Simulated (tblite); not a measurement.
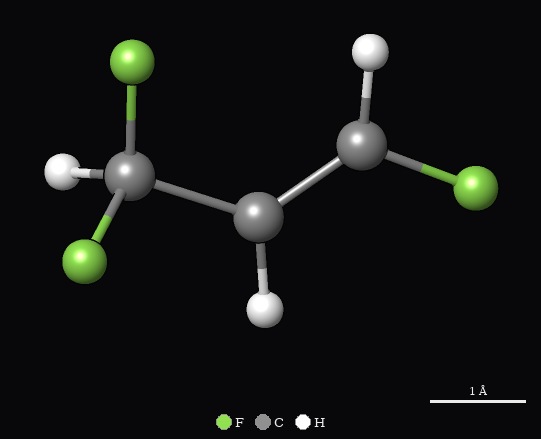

This is the input geometry for a relaxation of C₃H₃F₃. A ball-and-stick model, seen from a free direction.

Computed with GFN2-xTB geometry optimisation, gas phase in tblite.

```xyz
9

F     2.5815   -0.1144    0.0397
C     1.3075    0.3362   -0.1224
C     0.2769   -0.4687    0.1149
C    -1.1525   -0.0427   -0.0438
F    -1.8143   -0.2050    1.1479
F    -1.2704    1.2609   -0.3742
H     1.2916    1.3704   -0.4277
H     0.4487   -1.4809    0.4365
H    -1.6555   -0.6498   -0.7963
```

> Where does the relaxation end?

The largest move after the best rigid fit is that of H7, 0.051 Å. By element the largest moves are H 0.051 Å, F 0.039 Å, C 0.023 Å. Near-neighbour distances that change, for instance: F1–C2 1.361 → 1.331 Å, C4–F5 1.373 → 1.358 Å, C4–H9 1.090 → 1.104 Å, C2–C3 1.329 → 1.320 Å. Bond angles that change, for instance: C3–C2–H7 128.3° → 125.7°. The energy falls by 0.79 kcal/mol in 21 geometry steps. The run took 0.08 s on 1 thread of Arm Neoverse V1, on a shared host.

Final geometry:

```xyz
9

F     2.5704   -0.0830    0.0314
C     1.3117    0.3283   -0.1060
C     0.2926   -0.4817    0.1133
C    -1.1308   -0.0480   -0.0384
F    -1.8007   -0.1902    1.1338
F    -1.2318    1.2576   -0.3784
H     1.2420    1.3588   -0.4239
H     0.4356   -1.4996    0.4401
H    -1.6755   -0.6362   -0.7973
```

The end point in the same view:

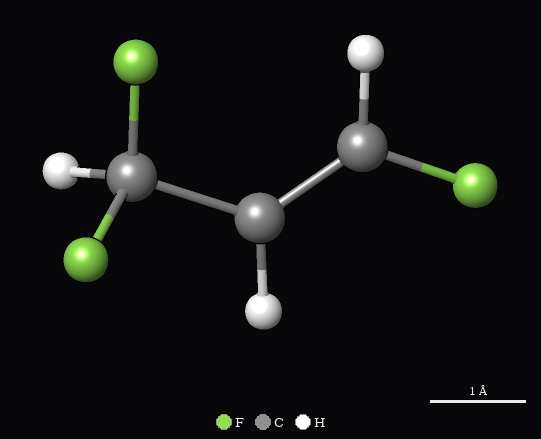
